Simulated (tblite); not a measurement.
# C5H15BOSi: the cost of one run

Computed with tblite 0.8.0 and PySCF 2.14.0, with density-fitted response routines of our own, on a single molecule in the gas phase. Atoms count from 0, in the outputs and in this text.

## (1) The molecule as given

23 atoms, charge 0, multiplicity 1; geometry from: force field or distance geometry start.

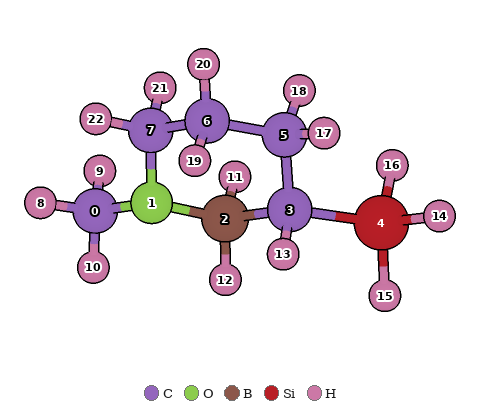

As it starts; carbon purple, oxygen green, boron brown, silicon red, hydrogen pink, atoms numbered.

## (2) Relaxing the molecule with GFN2-xTB

Job settings and geometry (Å):

```
{"job": {"kind": "relax", "xc": "GFN2-xTB", "basis": "xTB"}, "charge": 0, "multiplicity": 1}
C     -2.143900    -1.664200     0.051300
O     -1.202200    -0.692600     0.471100
B      0.150200    -1.026400    -0.131100
C      1.229600     0.073900     0.342600
Si     2.883100    -0.249000    -0.472700
C      0.724800     1.485200     0.045200
C     -0.686900     1.697200     0.588400
C     -1.622500     0.605100     0.064600
H     -3.132300    -1.470200     0.533200
H     -2.300300    -1.667100    -1.050700
H     -1.861700    -2.685300     0.381200
H      0.073900    -1.031500    -1.328800
H      0.496900    -2.100300     0.240800
H      1.377800    -0.045100     1.445000
H      3.861700     0.746800     0.000100
H      3.348000    -1.600800    -0.137200
H      2.735500    -0.118000    -1.934300
H      1.409700     2.224900     0.514400
H      0.724500     1.669400    -1.045000
H     -0.666000     1.662800     1.709800
H     -1.064200     2.699000     0.281900
H     -1.708500     0.685500    -1.050300
H     -2.631900     0.827600     0.490600
```

Launch:

```
OMP_NUM_THREADS=1 python probes_run.py task.json out
```

The driver reads the jobs from task.json and runs them one after another.

Q: Estimate the wall time of this first job on 1 thread of Arm Neoverse N1, shared host.

About 1 s.
